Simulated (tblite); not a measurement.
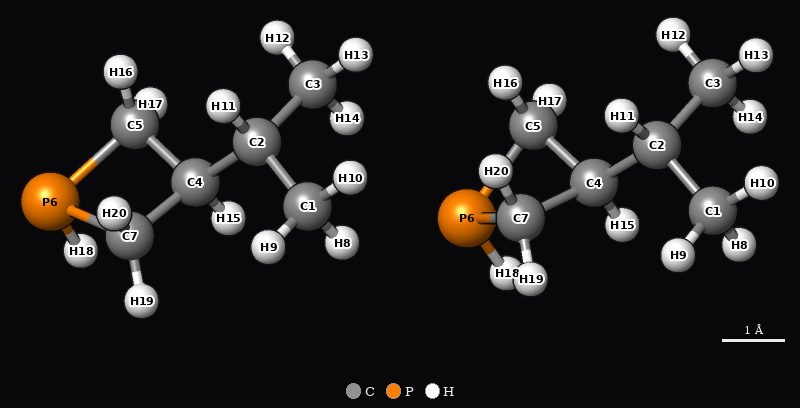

Two geometries of C6H13P, drawn at one scale. One is the start of a relaxation, the other its converged end. The picture is a ball-and-stick view, seen at a tilt.

These are results of GFN2-xTB geometry optimisation, gas phase in tblite 0.8.0, not measurements. 

Q: Which one is relaxed?

A: The left one is the relaxed one. The atom that moves furthest after the best rigid fit is H20 (0.77 Å). Largest moves by element: H 0.77 Å, P 0.48 Å, C 0.35 Å. Among the contacts that change: C1–H8 1.135 → 1.088 Å, P6–H18 1.451 → 1.406 Å, C3–H12 1.127 → 1.087 Å, C1–H9 1.117 → 1.087 Å. Among the angles between lasting bonds that change: C7–P6–H18 110.7° → 93.9°, C5–P6–H18 108.6° → 93.9°, C5–C4–C7 86.1° → 95.5°. Groups turn about C4–C7 by about 20°. The energy falls by 1.339 eV in 94 geometry steps.
